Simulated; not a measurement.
# Photoemission of amorphous In2O3, part 2 of 7

Wanted: XPS lines and valence band of amorphous In2O3, from a random start taken through short hot and cool dynamics. Spin–orbit coupling is left out of the bands throughout.

DFT, PBE, plane-wave PAW, scalar-relativistic; PAW set soft_1.

So far: Starting point; Relaxing the atoms.

## Step 3: Dynamics at 3000 K

A short run with the thermostat set to 3000 K, starting from rest and too brief to equilibrate, lets the random network rearrange; the cutoff and mesh are cut down, since only a plausible structure is wanted. It starts from the last accepted geometry of the run before, which hadn't met its force target.

File input.yaml:

```yaml
crystal:
  lattice:
    - [7.9594452596, 0.0, 0.0]
    - [0.0, 7.9594452596, 0.0]
    - [0.0, 0.0, 7.9594452596]
  atoms:
    - { symbol: In, position: [0.54885232, 0.3590553, 0.21108305] }
    - { symbol: In, position: [0.32978027, 0.87346979, 0.58396733] }
    - { symbol: In, position: [-0.01078203, 0.91914936, 0.91437616] }
    - { symbol: In, position: [0.72032105, 0.02294469, 0.30872265] }
    - { symbol: In, position: [0.90176712, 0.35793324, 0.7941963] }
    - { symbol: In, position: [0.8288888, 0.61421102, 0.17188861] }
    - { symbol: In, position: [0.34698323, 0.22232002, 0.88680326] }
    - { symbol: In, position: [0.31934776, 0.92906676, 0.1888207] }
    - { symbol: In, position: [0.27629338, 0.59215358, 0.89289326] }
    - { symbol: In, position: [0.25130357, 0.45192245, 0.48834119] }
    - { symbol: In, position: [0.90554816, 0.87924984, 0.54793731] }
    - { symbol: In, position: [0.07294918, 0.29363391, 0.20282682] }
    - { symbol: In, position: [0.62111678, 0.93930039, 0.89570463] }
    - { symbol: In, position: [0.66684873, 0.55005052, 0.61856874] }
    - { symbol: O, position: [0.00510186, 0.49535889, 0.02049515] }
    - { symbol: O, position: [0.12440251, 0.04563785, 0.51630344] }
    - { symbol: O, position: [0.15516948, 0.08707843, 0.02582517] }
    - { symbol: O, position: [0.40787265, 0.62264905, 0.63004014] }
    - { symbol: O, position: [0.30779331, 0.39375634, 0.10112991] }
    - { symbol: O, position: [0.11446489, 1.05277789, 0.3304567] }
    - { symbol: O, position: [0.81107223, 0.27416873, 0.27028982] }
    - { symbol: O, position: [0.63713033, 0.57677424, 0.34650405] }
    - { symbol: O, position: [0.13291517, 0.78105104, 0.75244716] }
    - { symbol: O, position: [0.77298716, 0.76524165, 0.75417279] }
    - { symbol: O, position: [0.19628617, 0.70490478, 0.35122862] }
    - { symbol: O, position: [0.83740421, 0.09884809, 0.80123109] }
    - { symbol: O, position: [0.80694405, 0.86447042, 0.09900602] }
    - { symbol: O, position: [0.17632887, 0.38027726, 0.74461873] }
    - { symbol: O, position: [0.47370362, -0.03228253, 0.39074193] }
    - { symbol: O, position: [0.01416154, 0.66412493, 0.3865993] }
    - { symbol: O, position: [0.45298308, 0.05241634, 0.73041372] }
    - { symbol: O, position: [0.52827865, 0.11084139, 0.08891537] }
    - { symbol: O, position: [0.66776475, 0.43906263, 0.98451095] }
    - { symbol: O, position: [0.42536331, 0.77252205, 0.00954916] }
    - { symbol: O, position: [0.53433598, 0.44184888, 0.85263166] }
kpoints:
  mp_grid: { grid: [1, 1, 1] }
scf:
  occupations: { method: fermi_dirac, width: 0.1 }
  n_extra_bands: 23
hamiltonian:
  xc: pbe
  pseudopotentials: { kind: paw, paw: { folder: soft_1 } }
output:
  forces: true
basis:
  ecutwfc: 320
md:
  timestep: 1.5
  n_steps: 495
  ensemble: nvt_langevin
  temperature: 3000
  seed: 1
```

Launch:

```sh
dft run input.yaml --threads 8 --pin off --max-ram 23552MiB --backend cpu --events-out ev --progress --plain --runs-dir out
```

Numbers of over 12 decimals in the logs are rounded to 6 here.

The log of the run:

```text
Warning: md: disabling space-group detection — thermal motion breaks the input geometry's symmetry, so no spatial operation reduces the k-mesh or symmetrises the density; time reversal is kept, so that k and −k are solved as one point where they differ and the mesh holds both, and exact exchange and, on two spinor components, a DFT+U term hold to it where the run has them: on two components no moment then forms, and  [...]
[...]
Crystal: 35 atoms, lattice volume = 504.253 Å³
Basis set: ecut = 320 eV, 6619 PW (Γ), exchange–correlation on 96×96×96 points (8 copies of the dense FFT grid, shifted against one another)
Bands: 177, of which v1, the nominal top of the filled ones, is band 154 counted from 1 (153 counted from 0)
Symmetry: 1 space group operations
k-points: 1
[...]
SCF iter   1: F=—  HF=-90282.441413 eV  |F-HF|=—  |Δ(HF+E_count)|=         —  Δρ=9.47e-2  dr2=5.90e1  ethr=3.10e-3  ⟨swp⟩=6.0  Hψ=631  notcnv=0
[...]
SCF iter  16: F=-90269.678473 eV  HF=-90269.678473 eV  |F-HF|=1.27e-9  |Δ(HF+E_count)|=   2.10e-8  Δρ=1.78e-6  dr2=1.73e-8  ethr=1.14e-11  ⟨swp⟩=2.0  Hψ=653  notcnv=0
SCF 1 converged in 16 iterations: F = -90269.678473 eV  dr2 = 1.73e-8
[...]
md step     0: t =     0.00 fs  T =     0.0 K  F+E_penalty+E_count = -90269.67847256 eV  E_kin = 0.000000 eV  (16 SCF iters)
[...]
SCF iter   8: F=-90269.681289 eV  HF=-90269.681289 eV  |F-HF|=1.12e-9  |Δ(HF+E_count)|=   7.64e-9  Δρ=8.07e-7  dr2=4.11e-9  ethr=1.14e-11  ⟨swp⟩=4.0  Hψ=503  notcnv=0
SCF 2 converged in 8 iterations: F = -90269.681289 eV  dr2 = 4.11e-9
md step     1: t =     1.50 fs  T =    89.9 K  F+E_penalty+E_count = -90269.68128856 eV  E_kin = 0.406795 eV  (8 SCF iters)
[...]
SCF iter   8: F=-90269.680067 eV  HF=-90269.680067 eV  |F-HF|=9.11e-9  |Δ(HF+E_count)|=   4.10e-8  Δρ=2.54e-6  dr2=3.45e-8  ethr=1.14e-11  ⟨swp⟩=2.0  Hψ=664  notcnv=0
SCF 3 converged in 8 iterations: F = -90269.680067 eV  dr2 = 3.45e-8
md step     2: t =     3.00 fs  T =   192.5 K  F+E_penalty+E_count = -90269.68006680 eV  E_kin = 0.871071 eV  (8 SCF iters)
[... from here on, the SCF cycles and remarks between the steps are left out ...]
md step     3: t =     4.50 fs  T =   290.7 K  F+E_penalty+E_count = -90269.66533050 eV  E_kin = 1.315283 eV  (9 SCF iters)
md step     4: t =     6.00 fs  T =   358.3 K  F+E_penalty+E_count = -90269.63538447 eV  E_kin = 1.620818 eV  (9 SCF iters)
md step     5: t =     7.50 fs  T =   363.7 K  F+E_penalty+E_count = -90269.59483691 eV  E_kin = 1.645444 eV  (8 SCF iters)
md step     6: t =     9.00 fs  T =   478.0 K  F+E_penalty+E_count = -90269.53646235 eV  E_kin = 2.162609 eV  (8 SCF iters)
md step     7: t =    10.50 fs  T =   536.5 K  F+E_penalty+E_count = -90269.44866905 eV  E_kin = 2.427242 eV  (8 SCF iters)
md step     8: t =    12.00 fs  T =   573.8 K  F+E_penalty+E_count = -90269.33901976 eV  E_kin = 2.596006 eV  (8 SCF iters)
md step     9: t =    13.50 fs  T =   606.1 K  F+E_penalty+E_count = -90269.21820642 eV  E_kin = 2.742277 eV  (8 SCF iters)
md step    10: t =    15.00 fs  T =   542.4 K  F+E_penalty+E_count = -90269.08801259 eV  E_kin = 2.454075 eV  (9 SCF iters)
md step    11: t =    16.50 fs  T =   545.3 K  F+E_penalty+E_count = -90268.94672443 eV  E_kin = 2.466969 eV  (8 SCF iters)
md step    12: t =    18.00 fs  T =   580.1 K  F+E_penalty+E_count = -90268.78546775 eV  E_kin = 2.624301 eV  (8 SCF iters)
md step    13: t =    19.50 fs  T =   618.1 K  F+E_penalty+E_count = -90268.60737783 eV  E_kin = 2.796396 eV  (8 SCF iters)
md step    14: t =    21.00 fs  T =   618.7 K  F+E_penalty+E_count = -90268.42805268 eV  E_kin = 2.799216 eV  (8 SCF iters)
md step    15: t =    22.50 fs  T =   598.2 K  F+E_penalty+E_count = -90268.26723235 eV  E_kin = 2.706362 eV  (8 SCF iters)
md step    16: t =    24.00 fs  T =   641.9 K  F+E_penalty+E_count = -90268.13475239 eV  E_kin = 2.903879 eV  (8 SCF iters)
md step    17: t =    25.50 fs  T =   687.2 K  F+E_penalty+E_count = -90268.00523189 eV  E_kin = 3.109097 eV  (8 SCF iters)
md step    18: t =    27.00 fs  T =   738.8 K  F+E_penalty+E_count = -90267.87049957 eV  E_kin = 3.342415 eV  (8 SCF iters)
md step    19: t =    28.50 fs  T =   762.7 K  F+E_penalty+E_count = -90267.71364656 eV  E_kin = 3.450676 eV  (8 SCF iters)
md step    20: t =    30.00 fs  T =   773.3 K  F+E_penalty+E_count = -90267.55964019 eV  E_kin = 3.498329 eV  (9 SCF iters)
md step    21: t =    31.50 fs  T =   791.5 K  F+E_penalty+E_count = -90267.43923411 eV  E_kin = 3.580730 eV  (8 SCF iters)
md step    22: t =    33.00 fs  T =   792.8 K  F+E_penalty+E_count = -90267.33666744 eV  E_kin = 3.586697 eV  (8 SCF iters)
md step    23: t =    34.50 fs  T =   922.8 K  F+E_penalty+E_count = -90267.25390377 eV  E_kin = 4.174917 eV  (8 SCF iters)
md step    24: t =    36.00 fs  T =   992.8 K  F+E_penalty+E_count = -90267.18350773 eV  E_kin = 4.491512 eV  (8 SCF iters)
md step    25: t =    37.50 fs  T =  1030.2 K  F+E_penalty+E_count = -90267.13496694 eV  E_kin = 4.660619 eV  (8 SCF iters)
md step    26: t =    39.00 fs  T =  1142.3 K  F+E_penalty+E_count = -90267.08867967 eV  E_kin = 5.167865 eV  (8 SCF iters)
md step    27: t =    40.50 fs  T =  1141.7 K  F+E_penalty+E_count = -90266.99312671 eV  E_kin = 5.165154 eV  (8 SCF iters)
md step    28: t =    42.00 fs  T =  1134.2 K  F+E_penalty+E_count = -90266.85264984 eV  E_kin = 5.131340 eV  (8 SCF iters)
md step    29: t =    43.50 fs  T =  1157.9 K  F+E_penalty+E_count = -90266.69515405 eV  E_kin = 5.238415 eV  (8 SCF iters)
md step    30: t =    45.00 fs  T =  1173.5 K  F+E_penalty+E_count = -90266.50501273 eV  E_kin = 5.309025 eV  (9 SCF iters)
md step    31: t =    46.50 fs  T =  1141.7 K  F+E_penalty+E_count = -90266.31005664 eV  E_kin = 5.165211 eV  (8 SCF iters)
md step    32: t =    48.00 fs  T =  1120.7 K  F+E_penalty+E_count = -90266.13670444 eV  E_kin = 5.070299 eV  (8 SCF iters)
md step    33: t =    49.50 fs  T =  1140.8 K  F+E_penalty+E_count = -90265.96689023 eV  E_kin = 5.160999 eV  (8 SCF iters)
md step    34: t =    51.00 fs  T =  1270.9 K  F+E_penalty+E_count = -90265.82765182 eV  E_kin = 5.749564 eV  (8 SCF iters)
md step    35: t =    52.50 fs  T =  1339.9 K  F+E_penalty+E_count = -90265.71882124 eV  E_kin = 6.061861 eV  (8 SCF iters)
md step    36: t =    54.00 fs  T =  1347.1 K  F+E_penalty+E_count = -90265.62809280 eV  E_kin = 6.094623 eV  (8 SCF iters)
md step    37: t =    55.50 fs  T =  1422.0 K  F+E_penalty+E_count = -90265.56516095 eV  E_kin = 6.433124 eV  (8 SCF iters)
md step    38: t =    57.00 fs  T =  1291.3 K  F+E_penalty+E_count = -90265.53033388 eV  E_kin = 5.841803 eV  (8 SCF iters)
md step    39: t =    58.50 fs  T =  1288.1 K  F+E_penalty+E_count = -90265.50561354 eV  E_kin = 5.827363 eV  (8 SCF iters)
[...]
md step    56: t =    84.00 fs  T =  1357.3 K  F+E_penalty+E_count = -90264.38521891 eV  E_kin = 6.140567 eV  (8 SCF iters)
md step    57: t =    85.50 fs  T =  1301.2 K  F+E_penalty+E_count = -90264.16091021 eV  E_kin = 5.886766 eV  (8 SCF iters)
md step    58: t =    87.00 fs  T =  1215.0 K  F+E_penalty+E_count = -90263.90703184 eV  E_kin = 5.496610 eV  (8 SCF iters)
md step    59: t =    88.50 fs  T =  1185.6 K  F+E_penalty+E_count = -90263.66174302 eV  E_kin = 5.363800 eV  (8 SCF iters)
md step    60: t =    90.00 fs  T =  1095.2 K  F+E_penalty+E_count = -90263.46185975 eV  E_kin = 4.954578 eV  (10 SCF iters)
md step    61: t =    91.50 fs  T =  1158.5 K  F+E_penalty+E_count = -90263.31633344 eV  E_kin = 5.241255 eV  (8 SCF iters)
md step    62: t =    93.00 fs  T =  1190.9 K  F+E_penalty+E_count = -90263.17783921 eV  E_kin = 5.387791 eV  (8 SCF iters)
md step    63: t =    94.50 fs  T =  1188.2 K  F+E_penalty+E_count = -90263.00982022 eV  E_kin = 5.375333 eV  (8 SCF iters)
md step    64: t =    96.00 fs  T =  1298.3 K  F+E_penalty+E_count = -90262.86117465 eV  E_kin = 5.873555 eV  (8 SCF iters)
md step    65: t =    97.50 fs  T =  1374.2 K  F+E_penalty+E_count = -90262.70430691 eV  E_kin = 6.216910 eV  (8 SCF iters)
md step    66: t =    99.00 fs  T =  1427.4 K  F+E_penalty+E_count = -90262.55376777 eV  E_kin = 6.457684 eV  (8 SCF iters)
SCF iter   1: F=—  HF=-90262.416711 eV  |F-HF|=—  |Δ(HF+E_count)|=         —  Δρ=8.48e-4  dr2=1.16e-3  ethr=5.49e-6  ⟨swp⟩=5.0  Hψ=567  notcnv=0  defer=9
[...]
SCF iter   8: F=-90262.416259 eV  HF=-90262.416259 eV  |F-HF|=5.33e-9  |Δ(HF+E_count)|=   1.93e-8  Δρ=1.89e-6  dr2=1.88e-8  ethr=1.14e-11  ⟨swp⟩=4.0  Hψ=540  notcnv=0
SCF 68 converged in 8 iterations: F = -90262.416259 eV  dr2 = 1.88e-8
md step    67: t =   100.50 fs  T =  1419.1 K  F+E_penalty+E_count = -90262.41625908 eV  E_kin = 6.420040 eV  (8 SCF iters)
SCF iter   1: F=—  HF=-90262.273007 eV  |F-HF|=—  |Δ(HF+E_count)|=         —  Δρ=8.71e-4  dr2=9.90e-4  ethr=3.78e-6  ⟨swp⟩=4.0  Hψ=557  notcnv=0  defer=9
[...]
SCF it
```

It took 7.3 min on 8 threads of Intel Xeon at 2.60GHz (Ice Lake), shared host; peak memory 0.59 GiB; 44 min of CPU time.

The trajectory, sampled:

```csv
time (fs),T (K),potential (meV/atom)
0.0,0,0.0
49.5,1141,106.0
99.0,1427,203.6
148.5,2235,271.3
198.0,2701,295.0
247.5,2275,425.4
297.0,2583,445.0
346.5,2523,436.4
396.0,3023,356.5
445.5,3373,379.5
495.0,3080,321.7
544.5,2583,346.1
594.0,3347,286.2
643.5,2544,281.9
693.0,3076,262.2
742.5,2650,326.1
```

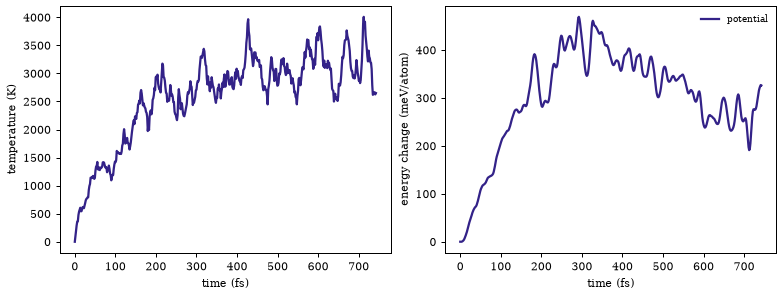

Temperature and energies against time.

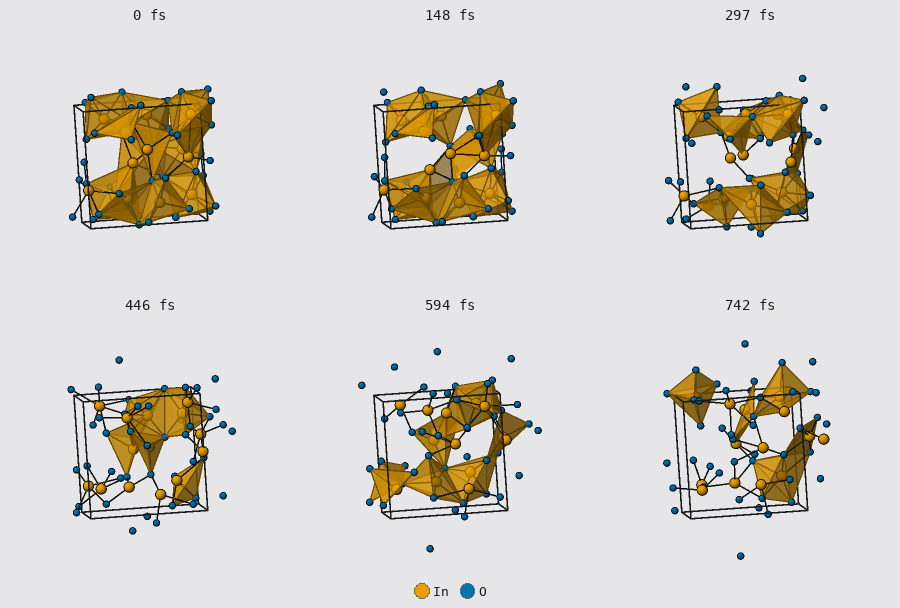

6 frames of the run. Bonds to atoms that aren't drawn are left out.

Mean square displacement at the end: In 1.6 Å², O 4.5 Å².

Positions (Å) and forces (eV/Å) at 742.5 fs:

```xyz
35
Lattice="7.959 0.000 0.000 0.000 7.959 0.000 0.000 0.000 7.959" Properties=species:S:1:pos:R:3:forces:R:3 pbc="T T T"
In    2.512    3.547    1.876    2.042    0.602    1.837
In    3.410    8.767    4.735   -0.951    0.437   -0.116
In   -0.549    6.864    6.773    2.420    1.651   -0.304
In    5.194    1.106    1.715   -2.760    1.045    0.580
In    6.922    3.246    7.534   -0.557    0.344   -2.223
In    6.141    5.051    1.861    0.248    0.923   -0.639
In    2.364    1.301    7.853    0.222   -0.555   -3.616
In    2.043    6.800    2.107    0.652   -0.201    2.296
In    2.218    4.591    6.782    3.953    0.568    0.657
In    0.468    3.954    4.418   -0.121   -3.060   -6.786
In    7.046    9.438    4.692    0.117   -4.351    0.667
In   -0.056    1.486    1.760    2.755   -1.894    0.300
In    4.777    6.824    7.659   -1.810   -0.628   -0.416
In    5.056    5.439    4.285   -1.817    0.283    2.421
O    -1.469    5.368   -0.165    1.189    1.631   -0.694
O     1.709    1.546    5.867    0.837    0.130    1.124
O     1.527   -0.579    0.236   -2.151    0.320   -1.132
O     4.310    4.989    6.402   -0.105    2.557    0.154
O     1.708    4.928    3.242    0.869    0.298   -1.407
O     1.294    8.887    3.543   -3.216   -0.396   -1.093
O     6.376    2.252    2.870    1.002   -0.148    0.785
O     5.389    3.555    0.908   -1.873   -2.361    0.020
O     0.434    4.614    6.061   -0.241    4.697    7.960
O     5.378    8.003    5.449    1.074   -0.507   -0.797
O    -0.830    5.271    3.518   -1.197    1.176    1.457
O     6.776    1.189    7.864    2.825   -1.392    0.969
O     5.537    7.073    2.025    0.247   -0.598   -1.461
O     0.953    2.891    8.574   -0.530    1.243   -0.723
O     3.577   -1.053    3.620   -0.888    0.519    0.599
O    -1.317    3.220    5.420   -0.958    0.631    1.032
O     4.549    0.992    7.829   -3.066   -1.615   -2.696
O     2.892    1.387    1.781    1.453    0.958    2.576
O     3.526    3.532    4.919    0.191   -2.059   -2.472
O     2.753    5.306    0.720    0.837   -0.977   -0.144
O     4.176    3.485    3.419   -0.693    0.731    1.285
```

The pair distribution g(r) has structure finer than the step of the table below, so its rows give means over 0.25 Å, whole bins alone (the curve runs from 0.0348 to 5.54 Å). Peaks (Å: height): O–O 2.403: 1.58, 2.751: 2.07, 2.960: 1.42, 3.169: 1.82, 3.447: 2.06, 3.865: 1.18, 4.353: 1.17; O–In 2.194: 4.68, 2.681: 1.40, 2.960: 1.40, 4.910: 1.64; In–In 2.751: 1.55, 3.030: 2.40, 3.378: 2.64, 3.587: 2.74, 3.935: 1.80, 4.492: 1.24, 4.840: 1.38.

From the last frames. Pair distribution g(r) against r; means over each step:

```csv
r (Å),O–O,O–In,In–In
1.25,0,0,0
1.50,0.113,0,0
1.75,0.159,0.309,0
2.00,1.1e-4,2.93,0
2.25,0.485,3.15,0
2.50,1.09,0.850,0.0109
2.75,1.42,0.718,0.731
3.00,1.24,0.763,1.36
3.25,1.13,0.638,1.22
3.50,1.44,0.584,2.07
3.75,0.933,0.676,1.44
4.00,1.02,0.893,1.19
4.25,1.01,0.952,0.711
4.50,0.950,1.35,0.963
4.75,0.779,1.15,0.946
5.00,0.915,1.31,0.929
5.25,0.876,1.10,0.589
```

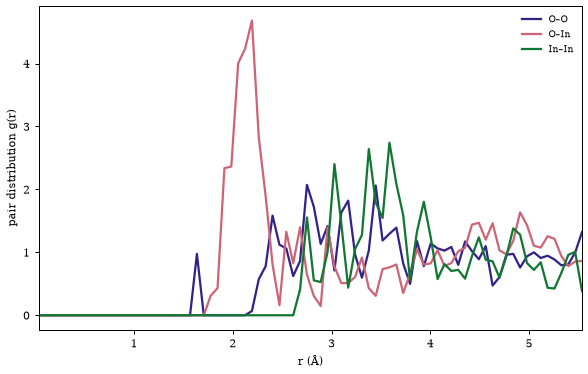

Pair distribution g(r), plotted against r.

Beyond half the shortest lattice vector, 4.0 Å, g(r) counts periodic images.

Numbers from this step:

* free energy: -90258.2647 eV
* energy at zero smearing: -90258.2391 eV
* smearing term TS: 0.05106 eV
* Fermi energy: 8.998 eV
* gap by band count: 0.7462 eV
* symmetry operations: 1

(Continued in part 3 of 7.)

[Logs are printed without paths, hosts, clocks, repeated set-up lines and the standing remarks that a program may print on its own settings, such as how far it seeks lower states.]

[Hosts, paths, dates, database ids (printed as entryN), source tags and the programs' standing remarks are cut or masked in the printed files.]

[Maps of the electrostatic potential energy from the program leave out the sawtooth potential of an applied field or a dipole correction, so their vacuum need not be flat; work functions include it.]
